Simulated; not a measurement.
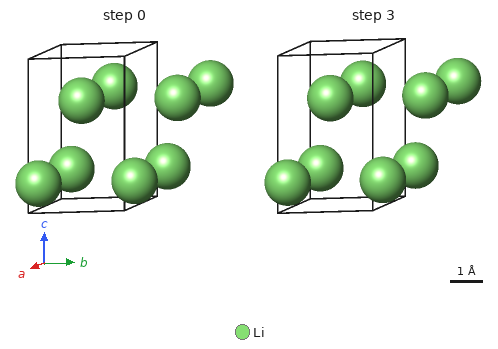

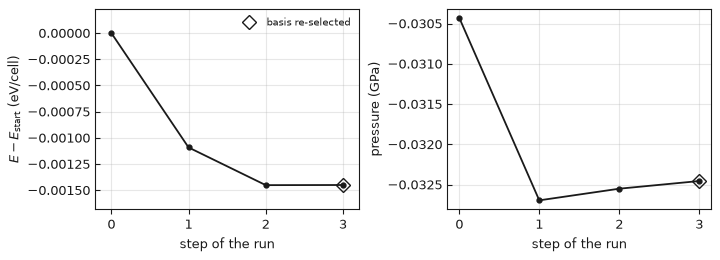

First and last geometry of a relaxation of a crystal of Li (built on the hcp type), with the history of the run. The picture is a spheres-only view of the cell of the calculation, repeated 2 × 2 × 1 with one cell outlined, seen slightly off an axis.

The calculation used DFT PBE, spin-orbit coupling, plane waves, PAW. Settings: plane-wave cutoff 420 eV; k-point mesh 16 × 16 × 8; occupations gaussian; smearing width 0.05 eV; spin-orbit; cell relaxed at fixed volume; force threshold 0.02 eV/Å; at most 40 steps.

**Read the history and describe the run.**

It converged. Over 2 accepted moves (3 points after the start) the energy falls by 1.5 meV per cell of the calculation. All forces vanish by symmetry, so only the cell relaxes. Pressure: −0.03 GPa at the start and −0.03 GPa at the end. The SCF was repeated once at an unchanged geometry on a basis and grid sized afresh for the cell, which shifted the energy by less than 0.05 meV per cell of the calculation at most. The atoms keep their places relative to the cell (all moves are under 0.005 Å). The drawn cell changes at constant volume: a = b 3.081 → 3.051 Å (−1.0 %), c 4.930 → 5.030 Å (+2.0 %). Near-neighbour distances that change, for instance: Li–Li 3.081 → 3.051 Å, Li–Li 3.040 → 3.070 Å. The space group stays P6_3/mmc (No. 194).

The PBE fixed-volume relaxation with spin-orbit coupling behind this (2 atoms in its input) took 11 s of wall time on 4 threads (processor not recorded). The program was a development build.
